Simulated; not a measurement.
# ScPdO2 in the infinite layer structure: does it carry moments?

Several magnetic starts are tried on ScPdO2 in the infinite layer structure.

Main program and level: unnamed code; PBEsol with U = 2.2 eV on Pd d, ortho-atomic projectors; plane waves, U on orthogonalised atomic orbitals unless named otherwise, collinear spin, no spin–orbit coupling.

### Step 1. Starting point

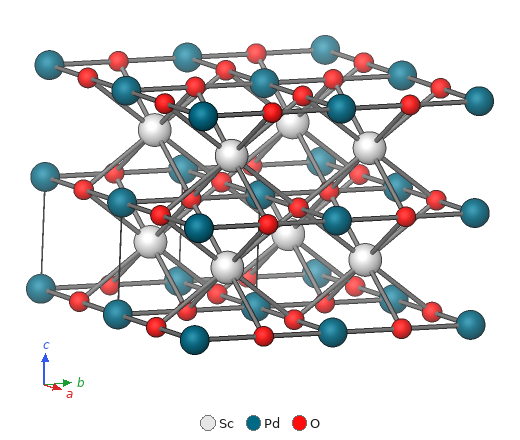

The starting structure, seen slightly off an axis (scandium white, palladium blue, oxygen red). 2×2×2 cells are drawn. Some periodic images of atoms are drawn too.

This cell was built for the study (infinite layer prototype, lattice guessed from radii), not taken from an experiment; the compound need not form in this structure.

The cell was relaxed beforehand under PBE with U = 2.3 eV on Pd d, ortho-atomic projectors, from parallel moments.

### Step 2. A first run with parallel moments

One run in the crystal's own cell, under PBEsol with U = 2.2 eV on Pd d, ortho-atomic projectors, shows which elements keep a moment. Transition or f elements with 0.3 μB or more enter the spin model; moments induced on other atoms do not.

Input file input.yaml:

```yaml
crystal:
  lattice:
    - [4.050859116, 0.0, 0.0]
    - [0.0, 4.050859116, 0.0]
    - [0.0, 0.0, 2.909363751]
  atoms:
    - { symbol: Sc, position: [0.5, 0.5, 0.5] }
    - { symbol: Pd, position: [0.0, 0.0, 0.0], spin: 1.0 }
    - { symbol: O, position: [0.5, 0.0, 0.0] }
    - { symbol: O, position: [0.0, 0.5, 0.0] }
magnetization:
  spin_polarized: true
kpoints:
  mp_grid: { grid: [6, 6, 9] }
hamiltonian:
  xc: pbesol
  hubbard:
    sites: [{ species: Pd, l: d, u_eff: 2.2 }]
    projectors: ortho-atomic
scf:
  occupations: { method: fermi_dirac, width: 0.05 }
output:
  eigenvalues: true
```

Command:

```console
$ dft run input.yaml --threads 4 --pin off --max-ram 8192MiB --backend cpu --events-out ev --progress --plain --runs-dir out
```

Numbers of over 12 decimals in the logs are rounded to 6 here.

The log of the run:

```text
Engine: dft, x86_64-unknown-linux-gnu
Pseudopotentials: kind: paw
Pseudopotential: Sc, paw, valence charge 11, recommended cutoff 420 eV (normal), Sc.paw
Pseudopotential: Pd, paw, valence charge 18, recommended cutoff 420 eV (normal), Pd.paw
Pseudopotential: O, paw, valence charge 6, recommended cutoff 420 eV (normal), O.paw
Functional definition: PBEsol
  exchange = pbesol_x
  correlation = pbesol_c
Crystal: 4 atoms, lattice volume = 47.741 Å³
Basis set: ecut = 420 eV, 929 PW (Γ)
Bands: 26, of which v1, the nominal top of the filled ones, is band 21 counted from 1 (20 counted from 0)
Symmetry: 16 space group operations
Space group: P4/mmm (ITA 123), of the structure as read, at distance tolerance 3.6e-5 Å
Magnetic group: BNS 123.339 (UNI 999), of the structure as read, at distance tolerance 3.6e-5 Å
k-points: 50 of 324
Non-local potential: Sc, projectors of the file, l = 0: 3, l = 1: 2, l = 2: 3, l = 3: 1
Non-local potential: Pd, projectors of the file, l = 0: 2, l = 1: 2, l = 2: 2, l = 3: 1
Non-local potential: O, projectors of the file, l = 0: 2, l = 1: 2, l = 2: 1
PAW form: soft (Blöchl's): semilocal exchange-correlation on the pseudo side does not see the compensation charge
PAW frozen core: Sc, regenerated for the run's functional, and the local potential with it (the file was generated under x = pbe(κ = 0.804, μ = 0.219515), c = pbe(β = 0.066725))
PAW frozen core: Pd, regenerated for the run's functional, and the local potential with it (the file was generated under x = pbe(κ = 0.804, μ = 0.219515), c = pbe(β = 0.066725))
PAW frozen core: O, regenerated for the run's functional, and the local potential with it (the file was generated under x = pbe(κ = 0.804, μ = 0.219515), c = pbe(β = 0.066725))
PAW one-centre angular grid: Sc, 590 points (default); XC on 64 Gauss nodes
PAW one-centre angular grid: Pd, 590 points (default); XC on 64 Gauss nodes
PAW one-centre angular grid: O, 110 points (default); XC on 64 Gauss nodes
Initial density: superposition of atomic densities (chi_scale 0.1, normalization cell, long waves kept (reshape's long-wave potential 0.00 eV rms))
Starting moments: Σ|m| = 1 μB on 1 of 4 sites
Initial wavefunctions: pseudopotential atomic-orbital guess
Functional: x = pbesol(κ = 0.804, μ = 0.123457), c = pbesol(β = 0.046)
SCF iter   1: F=—  HF=-10145.078089 eV  |F-HF|=—  |Δ(HF+E_count)|=         —  Δρ=1.70e-1 (↑1.70e-1 ↓1.67e-1)  dr2=1.09e2  dr2_m=6.80e-2  M=0.829 μB ∫|m|=1.137 μB  β_m=0.30  ethr=3.10e-3  ⟨swp⟩=4.3  Hψ=8884  notcnv=0
preconditioner: auto → Kerker (q_TF=auto, 2.660 Å⁻¹)  [metal: Δε(μ)=0.001 eV  Ē_g=7.153 eV  σ=0.050 eV  W_gap=0.01  n_scr=18 (ndim 8)  ℏωp=26.9 eV  f_vac=0.000  D(μ)=5.48/eV (n_scr^D=68)]
[...]
iter 19 did not close the SCF: its close was put off for a magnetic moment that had not settled (scf_convergence_deferred on its scf_iter line)
SCF iter  19: F=-10140.143117 eV  HF=-10140.143117 eV  |F-HF|=8.00e-11  |Δ(HF+E_count)|=   3.15e-9  Δρ=5.48e-7 (↑3.78e-7 ↓5.48e-7)  dr2=1.80e-10  dr2_m=6.40e-11  M=0.068 μB ∫|m|=0.075 μB  β_m=1.00  ethr=2.35e-12  ⟨swp⟩=1.0  Hψ=7497  notcnv=0
SCF iter  20: F=-10140.143117 eV  HF=-10140.143117 eV  |F-HF|=3.64e-12  |Δ(HF+E_count)|=  2.58e-10  Δρ=5.99e-8 (↑5.91e-8 ↓5.99e-8)  dr2=1.82e-12  dr2_m=1.16e-12  M=0.068 μB ∫|m|=0.075 μB  ethr=1.00e-12  ⟨swp⟩=1.0  Hψ=7010  notcnv=0
SCF 1 converged in 20 iterations: F = -10140.143117 eV  dr2 = 1.82e-12
[...]
Starting moments: Σ|m| = 1 μB on 1 of 4 sites; this step starts from the density that it was given
[...]
spin=Collinear: Kerker preconditioning applied to the charge; magnetization (m = ρ↑ − ρ↓) channel mixes plain (no charge-response kernel on spin).
[...]
an SCF along what the orbitals of the run's state read of its open shells (or to have them read: on a GPU, or by another smearing), with the run's symmetry operations kept, reached no lower state that the run goes on to. This is no proof of a minimum
SCF converged after 20 iterations
Magnetization: 0.0682 μB (20.5341 up, 20.4659 down)
Absolute magnetization: 0.0735 μB (∫|ρ↑−ρ↓|, with the PAW one-centre terms)
Spin contamination: 0.0061 ħ² per cell (⟨S²⟩ above its minimum at these occupations)
Per-site moments (μB) at R_I (Å): [(-0.00119428, 1.028645), (0.047067, 0.835489692675), (0.0074103, 0.835489692675), (0.0074103, 0.835489692675)]
Free energy (F): -10140.143117 eV
Harris-Foulkes:  -10140.143117 eV  (|F-HF|=3.64e-12)
Internal energy: -10140.130146 eV  (E = F + TS)
E sigma→0 (E₀):  -10140.136632 eV
Entropy (-TS):   -0.012970 eV (-3.243 meV/atom)
Fermi energy:    14.212105 eV
--- Per-component energies (eV) ---
  E_band       = -334.218179
  E_kinetic    = 1121.610541
  E_local      = -3467.724566  (includes V_loc(G=0)·N_el)
  E_nonlocal   = 399.515156
  E_hartree    = 1331.313827
  E_xc         = -416.602119
  E_vxc        = -526.627556  (∫ρ·V_xc dr)
  E_hubbard    = 0.799651  (on-site DFT+U / exact-exchange correction)
  E_vhub       = -8.255810  (the Hubbard potential's part of the band-sum identity)
  E_paw        = -4920.583879  (= ΣΔE_a)
  E_vpaw       = -515.368577  (= ΣTr[D̂ρ^β])
  E_aug_tail   = 0.004981  (compensation charges beyond the density's cutoff)
  E_ewald      = -4188.965864
  E_core_change = 0.502125  (= ΣΔE_core)
  E_smearing   = -0.012970  (= −TS)
  E_closure    = -0.000000  (closes the sum)
  Σ components = -10140.143117   (vs F -10140.143117, Δ=0.00e0)
--- Band table (eV; the first three rows and the last of 100) ---
  k-point 0 ↑: bands = [... 17 lower, 11.0941, 11.0941, 11.4121, 12.4301, 13.1422, 15.5882, 15.7742, 15.8240, ... 1 higher]
  k-point 1 ↑: bands = [... 17 lower, 10.9553, 10.9553, 10.9854, 12.4494, 13.5257, 15.8053, 15.9039, 16.0705, ... 1 higher]
  k-point 2 ↑: bands = [... 17 lower, 10.6581, 10.6581, 11.0891, 12.4819, 14.5715, 15.7535, 16.6214, 16.6347, ... 1 higher]
  k-point 49 ↓: bands = [... 17 lower, 12.4668, 12.8417, 13.2249, 14.5663, 15.1198, 15.1198, 15.9447, 16.5414, ... 1 higher]
Occupation matrices written to <dir>
```

The job ended after 7.2 s (4 threads of Intel Xeon 6975P-C (Granite Rapids), shared host; peak memory 0.69 GiB; 25 s of CPU time).

No atom keeps a moment above 0.05 μB.

The run ends non-magnetic; no element reaches 0.3 μB.

### Step 3. Parallel start

The parallel start is run again with a narrower occupation width, which is kinder to small moments.

input.yaml: that of step 2 with these lines changed.

```diff
@@ -20,3 +20,3 @@
 scf:
-  occupations: { method: fermi_dirac, width: 0.05 }
+  occupations: { method: fermi_dirac, width: 0.04 }
 output:
```

The log of the run:

```text
[...]
Crystal: 4 atoms, lattice volume = 47.741 Å³
Basis set: ecut = 420 eV, 929 PW (Γ)
Bands: 26, of which v1, the nominal top of the filled ones, is band 21 counted from 1 (20 counted from 0)
Symmetry: 16 space group operations
[...]
k-points: 50 of 324
[...]
Starting moments: Σ|m| = 1 μB on 1 of 4 sites
[...]
SCF iter   1: F=—  HF=-10145.069976 eV  |F-HF|=—  |Δ(HF+E_count)|=         —  Δρ=1.70e-1 (↑1.70e-1 ↓1.67e-1)  dr2=1.09e2  dr2_m=6.86e-2  M=0.828 μB ∫|m|=1.142 μB  β_m=0.30  ethr=3.10e-3  ⟨swp⟩=4.5  Hψ=8973  notcnv=0
[...]
SCF iter  19: F=-10140.140787 eV  HF=-10140.140787 eV  |F-HF|=1.46e-11  |Δ(HF+E_count)|=  7.86e-10  Δρ=2.11e-7 (↑2.11e-7 ↓1.93e-7)  dr2=1.94e-11  dr2_m=1.34e-11  M=0.097 μB ∫|m|=0.105 μB  ethr=1.00e-12  ⟨swp⟩=1.0  Hψ=7445  notcnv=0
SCF 1 converged in 19 iterations: F = -10140.140787 eV  dr2 = 1.94e-11
[...]
SCF converged after 19 iterations
Magnetization: 0.0966 μB (20.5483 up, 20.4517 down)
Absolute magnetization: 0.1036 μB (∫|ρ↑−ρ↓|, with the PAW one-centre terms)
[...]
Per-site moments (μB) at R_I (Å): [(-0.00155067, 1.028645), (0.066451, 0.835489692675), (0.010501, 0.835489692675), (0.010501, 0.835489692675)]
Free energy (F): -10140.140787 eV
[...]
Internal energy: -10140.132493 eV  (E = F + TS)
E sigma→0 (E₀):  -10140.136640 eV
Entropy (-TS):   -0.008294 eV (-2.074 meV/atom)
Fermi energy:    14.214908 eV
[...]
--- Band table (eV; the first three rows and the last of 100) ---
  k-point 0 ↑: bands = [... 17 lower, 11.0864, 11.0864, 11.4103, 12.3895, 13.1439, 15.5853, 15.7752, 15.8247, ... 1 higher]
  k-point 1 ↑: bands = [... 17 lower, 10.9479, 10.9479, 10.9837, 12.4088, 13.5274, 15.8061, 15.9011, 16.0714, ... 1 higher]
  k-point 2 ↑: bands = [... 17 lower, 10.6518, 10.6518, 11.0836, 12.4410, 14.5732, 15.7545, 16.6189, 16.6355, ... 1 higher]
  k-point 49 ↓: bands = [... 17 lower, 12.4698, 12.8441, 13.2265, 14.5685, 15.1213, 15.1213, 15.9457, 16.5428, ... 1 higher]
Occupation matrices written to <dir>
```

Elapsed: 2.5 s, on 4 threads; peak memory 0.47 GiB.

Spin moment in the sphere by atom:

```tsv
atom	spin moment in the sphere (μB)
Sc1	-0.0016
Pd2	0.0665
O3	0.0105
O4	0.0105
```

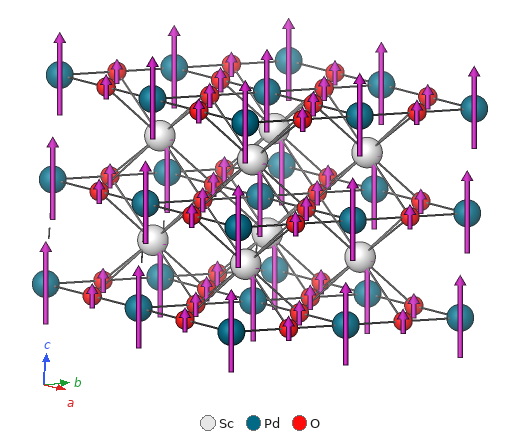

Spin moment in the sphere as arrows, the longest 0.0665 μB. Up and down stand for the sign. Arrows give size and sign along the axis of quantisation, drawn up and down the page. Each arrow also spans its atom, so small moments look longer than they are. 2×2×2 cells are drawn. Some periodic images of atoms are drawn too.

The run ends weakly magnetic.

### Step 4. Compensated q=(0,0,1/2) +− start

Some crystals lose a parallel moment but keep an opposed one, so this pattern is tried.

input.yaml, the sections that differ from step 3:

```yaml
crystal:
  lattice:
    - [4.050859116, 0.0, 0.0]
    - [0.0, 4.050859116, 0.0]
    - [0.0, 0.0, 5.818727502]
  atoms:
    - { symbol: Sc, position: [0.5, 0.5, 0.25] }
    - { symbol: Sc, position: [0.5, 0.5, 0.75] }
    - { symbol: Pd, position: [0.0, 0.0, 0.0], spin: 1.0 }
    - { symbol: Pd, position: [0.0, 0.0, 0.5], spin: -1.0 }
    - { symbol: O, position: [0.5, 0.0, 0.0] }
    - { symbol: O, position: [0.5, 0.0, 0.5] }
    - { symbol: O, position: [0.0, 0.5, 0.0] }
    - { symbol: O, position: [0.0, 0.5, 0.5] }
kpoints:
  mp_grid: { grid: [6, 6, 5] }
output:
  eigenvalues: true
  write_density: true
  write_potential: true
  elf: true
  volumetric_format: npy
# magnetization, hamiltonian, scf: as in step 3
```

The log of the run:

```text
[...]
Crystal: 8 atoms, lattice volume = 95.482 Å³
Basis set: ecut = 420 eV, 1875 PW (Γ)
Bands: 51, of which v1, the nominal top of the filled ones, is band 41 counted from 1 (40 counted from 0)
Symmetry: 16 space group operations
[...]
k-points: 30 of 180
[...]
Starting moments: Σ|m| = 2 μB on 2 of 8 sites
[...]
k-point 1 ↑: bands = [... 37 lower, 10.9872, 11.0636, 12.3463, 12.3533, 12.7911, 13.4674, 15.6604, 15.8168, ... 6 higher]
  k-point 2 ↑: bands = [... 37 lower, 10.7255, 10.9709, 11.6469, 12.3599, 12.7914, 14.3332, 15.5648, 15.7146, ... 6 higher]
  k-point 29 ↓: bands = [... 37 lower, 12.6449, 12.8278, 12.8278, 15.2735, 15.5914, 15.6615, 15.6615, 15.9132, ... 6 higher]
Occupation matrices written to <dir>
[key lines of the parts left out:]
SCF converged after 16 iterations
Magnetization: 0.0000 μB (41.0000 up, 41.0000 down)
Free energy (F): -20280.278114 eV
Fermi energy:    14.248571 eV
```

Elapsed: 3 s, on 4 threads; peak memory 0.68 GiB.

Spin moment in the sphere by atom:

```tsv
atom	spin moment in the sphere (μB)
Sc1	0.000
Sc2	0.000
Pd3	0.108
Pd4	-0.108
O5	0.015
O6	-0.015
O7	0.015
O8	-0.015
```

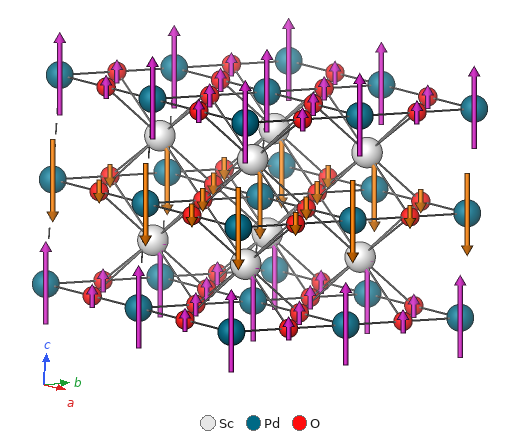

Spin moment in the sphere as arrows, the longest 0.108 μB. Up and down stand for the sign. Arrows give size and sign along the axis of quantisation, drawn up and down the page. Each arrow also spans its atom, so small moments look longer than they are. The two directions have two colours. 2×2×1 cells are drawn. Some periodic images of atoms are drawn too.

The run ends weakly magnetic.

### Step 5. Compensated q=(1/2,1/2,1/2) +− start

Some crystals lose a parallel moment but keep an opposed one, so this pattern is tried.

This run holds the same structure in another cell (a 4.051 → 8.102 Å, b 4.051 → 5.729 Å, c 5.819 → 4.987 Å, α 90.0 → 54.9°, β 90.0 → 35.7°, γ 90.0 → 45.0°).

input.yaml, the sections that differ from step 4:

```yaml
crystal:
  lattice:
    - [8.101718232, 0.0, 0.0]
    - [4.050859116, 4.050859116, 0.0]
    - [4.050859116, 0.0, 2.909363751]
  atoms:
    - { symbol: Sc, position: [0.75, 0.5, 0.5] }
    - { symbol: Sc, position: [0.25, 0.5, 0.5] }
    - { symbol: Pd, position: [0.0, 0.0, 0.0], spin: 1.0 }
    - { symbol: Pd, position: [0.5, 0.0, 0.0], spin: -1.0 }
    - { symbol: O, position: [0.25, 0.0, 0.0] }
    - { symbol: O, position: [0.75, 0.0, 0.0] }
    - { symbol: O, position: [0.75, 0.5, 0.0] }
    - { symbol: O, position: [0.25, 0.5, 0.0] }
kpoints:
  mp_grid: { grid: [9, 9, 9] }
output:
  eigenvalues: true
# magnetization, hamiltonian, scf: as in step 4
```

The log of the run:

```text
[...]
Crystal: 8 atoms, lattice volume = 95.482 Å³
Basis set: ecut = 420 eV, 1881 PW (Γ)
Bands: 51, of which v1, the nominal top of the filled ones, is band 41 counted from 1 (40 counted from 0)
Symmetry: 16 space group operations
[...]
k-points: 75 of 729
[...]
Starting moments: Σ|m| = 2 μB on 2 of 8 sites
[...]
k-point 1 ↑: bands = [... 37 lower, 12.5038, 12.5038, 12.5410, 12.7826, 13.5298, 15.0400, 15.2635, 15.2635, ... 6 higher]
  k-point 2 ↑: bands = [... 37 lower, 12.5742, 12.6088, 12.6771, 12.6771, 14.5757, 15.6908, 15.7572, 15.7580, ... 6 higher]
  k-point 74 ↓: bands = [... 37 lower, 12.4182, 12.6425, 13.3523, 14.1263, 15.0161, 15.5889, 15.5964, 15.8114, ... 6 higher]
Occupation matrices written to <dir>
[key lines of the parts left out:]
SCF converged after 16 iterations
Magnetization: 0.0000 μB (41.0000 up, 41.0000 down)
Free energy (F): -20280.268655 eV
Fermi energy:    14.225504 eV
```

It took 5.3 s on 4 threads; peak memory 0.95 GiB.

No atom keeps a moment above 0.05 μB.

The run ends non-magnetic.

### Step 6. Outcome

* start “parallel +”: weakly magnetic, largest moment 0.066 μB, 0.0 meV an atom
* start “compensated q=(0,0,1/2) +−”: weakly magnetic, largest moment 0.108 μB, 0.1 meV an atom
* start “compensated q=(1/2,1/2,1/2) +−”: non-magnetic, largest moment 0 μB, 1.4 meV an atom

In words: ScPdO2 in the infinite layer structure kept no moment of 0.3 μB in the first parallel run. Of the further starts the lowest ends weakly magnetic, with moments up to 0.07 μB. Moments of this size hang on the mesh and the occupation width. Energies are taken at zero occupation width, and those of different cells carry their own mesh errors. The cell was built from a prototype and relaxed; a distortion that needs a larger cell, or another structure that the compound may prefer, is not captured.

[Logs and program files are shortened in this print: banners, set-up blocks, solver, clock and traceback lines can be left out without a mark of their own.]

[Logs are printed without paths, hosts, clocks, repeated set-up lines and the standing remarks that a program may print on its own settings, such as how far it seeks lower states.]

[Hosts, paths, dates, database ids (printed as entryN), source tags and the programs' standing remarks are cut or masked in the printed files.]

[Where a cell is said to come from a database of computed structures, the database is the Materials Project.]
